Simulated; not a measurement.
# CH3AlClFO: comparison of dispersion corrections in Python

The task is a comparison of dispersion corrections, for CH3AlClFO.

All numbers are computed with the Python package of the program. The levels of theory stand in the script.

**1. Starting point**

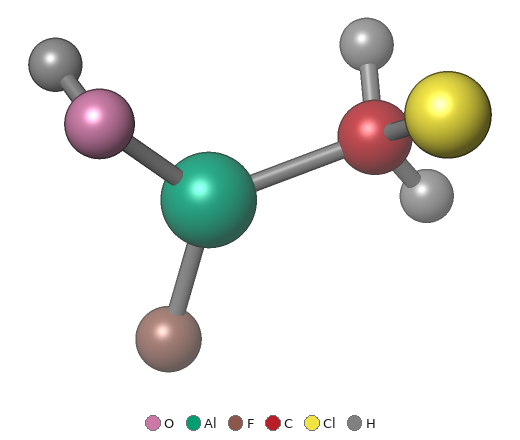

The structure that the script starts from, seen from a chosen angle (oxygen pink, aluminium teal, fluorine brown, carbon red, chlorine yellow, hydrogen grey).

The script holds or builds the structure itself.

**2. The code**

disp_ch3alclfo.py reads:

```python
'''Dispersion corrections for CH3AlClFO.'''

import logging
import sys

import dft as az
from ase import Atoms

logging.basicConfig(stream=sys.stdout, format='%(name)s: %(message)s')
log = logging.getLogger('run')
log.setLevel(logging.INFO)

BASIS_SET = 'def2-SVP'


def main() -> None:
    atoms = Atoms(['O', 'Al', 'F', 'C', 'Cl', 'H', 'H', 'H'], positions=[
        (-0.3861, 1.449, 1.5164),
        (0.2908, -0.0335, 0.7903),
        (1.2291, -1.1371, 1.8159),
        (0.0873, -0.4498, -1.1357),
        (0.6828, 0.8406, -2.1514),
        (-1.3299, 1.23, 1.8208),
        (0.5528, -1.411, -1.3731),
        (-1.0346, -0.5453, -1.3391),
    ])
    mol = az.Crystal.molecule_from_ase(atoms)

    job = mol.calculation().basis(gaussian=BASIS_SET)
    for name in ['pbe0', 'b3lyp']:
        for correction in ('d3bj', 'd4'):
            summary = job.functional(name, dispersion=correction).run(threads=1, pin='off').report
            log.info(f'{name:8s} {correction:5s} total {summary["free_energy_ev"]:.5f} eV, of which dispersion {1000 * summary["dispersion"]["energy"]["ev"]:.2f} meV')


if __name__ == '__main__':
    main()
```

**3. The calls as engine input**

The package turns the script's settings into the engine's input (first run):

```yaml
crystal:
  periodic: [false, false, false]
  atoms:
    - { symbol: O, position_ang: [-0.3861, 1.449, 1.5164] }
    - { symbol: Al, position_ang: [0.2908, -0.0335, 0.7903] }
    - { symbol: F, position_ang: [1.2291, -1.1371, 1.8159] }
    - { symbol: C, position_ang: [0.0873, -0.4498, -1.1357] }
    - { symbol: Cl, position_ang: [0.6828, 0.8406, -2.1514] }
    - { symbol: H, position_ang: [-1.3299, 1.23, 1.8208] }
    - { symbol: H, position_ang: [0.5528, -1.411, -1.3731] }
    - { symbol: H, position_ang: [-1.0346, -0.5453, -1.3391] }
basis:
  gaussian:
    orbitals: def2-SVP
hamiltonian:
  xc: pbe0
  dispersion: d3bj
```

**4. The run**

Run with:

```bash
python disp_ch3alclfo.py
```

The log of the run:

```text
run: pbe0     d3bj  total -24948.57602 eV, of which dispersion -133.27 meV
run: pbe0     d4    total -24948.57446 eV, of which dispersion -131.72 meV
run: b3lyp    d3bj  total -24962.94666 eV, of which dispersion -274.03 meV
run: b3lyp    d4    total -24962.92293 eV, of which dispersion -250.30 meV
```

Run time: 13 s. Hardware: 1 thread of Arm Neoverse V1, shared host; peak memory 0.25 GiB.

**5. Inputs of later runs**

The engine's inputs for the other runs:

Run 2, against run 1:

```diff
@@ -17 +17 @@
-  dispersion: d3bj
+  dispersion: d4
```

Run 3, against run 1:

```diff
@@ -16 +16 @@
-  xc: pbe0
+  xc: b3lyp
```

Run 4, against run 1:

```diff
@@ -16,2 +16,2 @@
-  xc: pbe0
-  dispersion: d3bj
+  xc: b3lyp
+  dispersion: d4
```

**6. The runs side by side**

From the records of these 4 runs:

```
run  functional  dispersion  energy (eV)  SCF cycles  CPU time (s)
  1        pbe0        d3bj  -24948.5760          17           3.1
  2        pbe0          d4  -24948.5745          17           3.2
  3       b3lyp        d3bj  -24962.9467          17             3
  4       b3lyp          d4  -24962.9229          17           3.1
```

Totals under unlike functionals or potentials can't be compared directly.

**7. What came out**

| quantity | value |
| --- | --- |
| dispersion energy | -274.03 to -131.72 meV |
| runs compared | 4 |

The dispersion term depends on the functional it is damped for, so it isn't a property of the molecule alone. All 4 runs converged. Caveats:
- The geometry is a force-field or estimated start, not a minimum of this method, and the basis set is short of its limit. D4 holds the three-body term, and d3bj doesn't.
- b3lyp holds the VWN-RPA fit, as in Gaussian; the form of ORCA and Turbomole is b3lyp5.
